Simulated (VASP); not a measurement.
# States at the surface and inside: Pt(111)

A slab of 7 layers with Pt(111) faces, relaxed. Computed with PBE in VASP (a plane-wave cutoff of 320 eV and 12 × 12 × 1 k-points). The map gives each layer's density of states an atom. Energies come in steps of 0.2 eV.

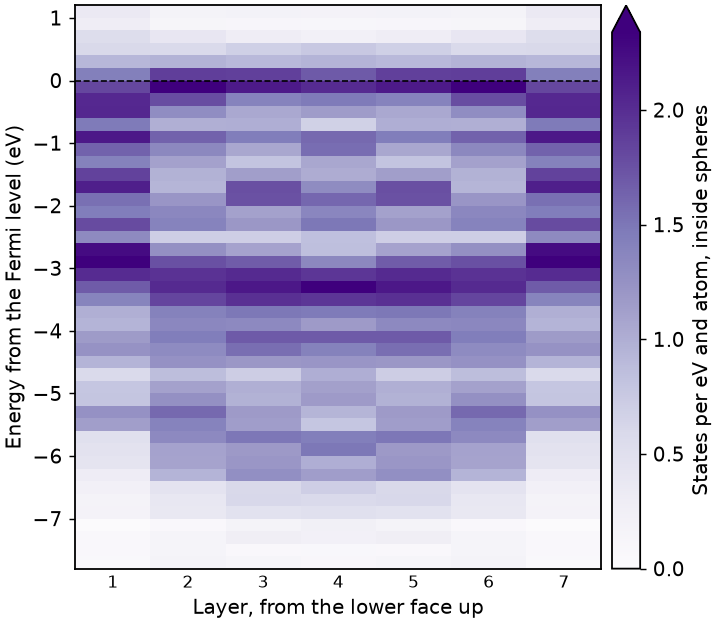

The filled d band is narrower in the outermost layers, with a standard deviation of 1.6 eV against 1.9 eV in the middle. The centre of the filled d band lies 0.7 eV higher in the outermost layers. Spin–orbit coupling is left out.

Run time: 31 s on 4 MPI ranks of AMD EPYC 7R43 (Zen 3), shared host (VASP, SCF, PBE, Pt, 7 atoms, k-mesh 12×12×1, cutoff 320 eV).
